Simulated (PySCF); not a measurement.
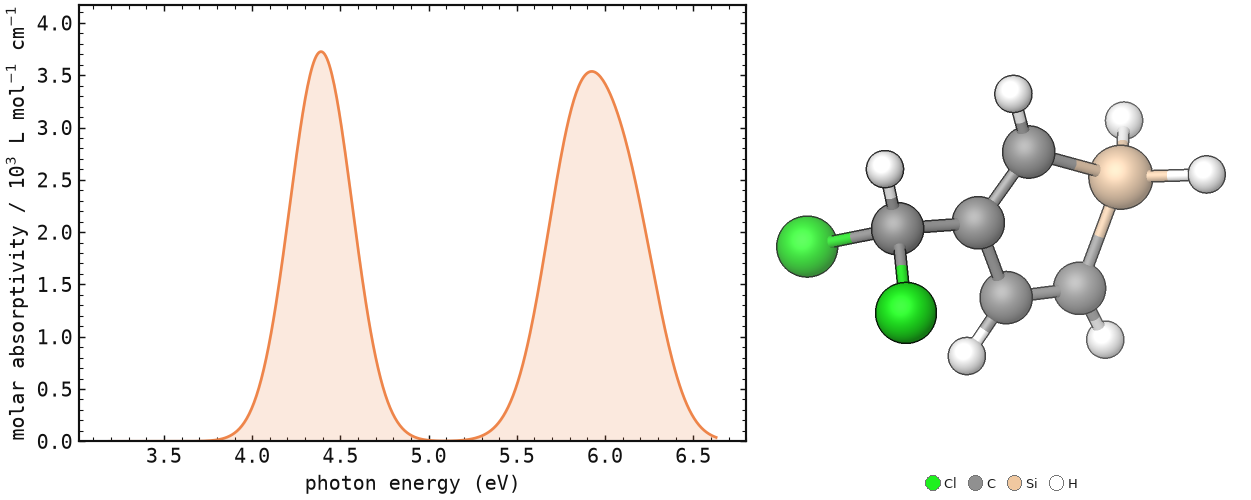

Computed absorption of C₅H₆Cl₂Si, SMILES ClC(Cl)C1=C[SiH2]C=C1. Vertical TDDFT excitations, PBE0/def2-SVPD (IEF-PCM acetone) in PySCF 2.14.0, at a PBE0-D3(BJ)/def2-SVP geometry (no frequency check). The lowest 6 singlet states are shown; each is broadened by a Gaussian of 1/e half-width 0.25 eV.

### Where is the maximum of the broadened curve, and how high is it?

At about 4.4 eV (282 nm), with ε near 3700 L mol⁻¹ cm⁻¹.

### Which of the computed transitions is the brightest, and what character does the calculation give it?

S1 at 4.39 eV (282 nm), f = 0.058, mainly HOMO → LUMO (98 %).

Known limits of this run: one conformer of a flexible molecule; core orbitals are frozen in the response.

Time and hardware: the TDDFT PBE0/def2-SVPD run behind this (14 atoms in its input) took 71 s of wall time on one thread of Arm Neoverse N1, with a peak memory of 1.1 GiB. The host was shared with other jobs.
